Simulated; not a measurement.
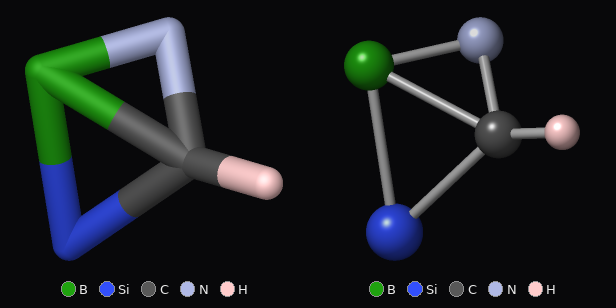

Figure made from data computed with an electronic-structure code.

The same structure drawn twice, from different directions.

Charge 0, doublet.

What is the molecular formula?

CHBNSi, 5 atoms: 1 carbon, 1 hydrogen, 1 boron, 1 nitrogen and 1 silicon.

How many atoms are distinct by symmetry?

5: 1 B, 1 Si, 1 C, 1 N, 1 H.

How many bonds of each kind are drawn?

1 B–Si, 1 C–H, 1 C–Si, 1 B–N, 1 C–N, 1 C–B. Sticks follow a distance rule.

What is the point group of this geometry?

C1.

Run time: the PBE0-D4/def2-TZVP run behind this (5 atoms in its input) needed 36 s (wall time) on 2 threads of Arm Neoverse V1. The host was shared, and the program was a development build.
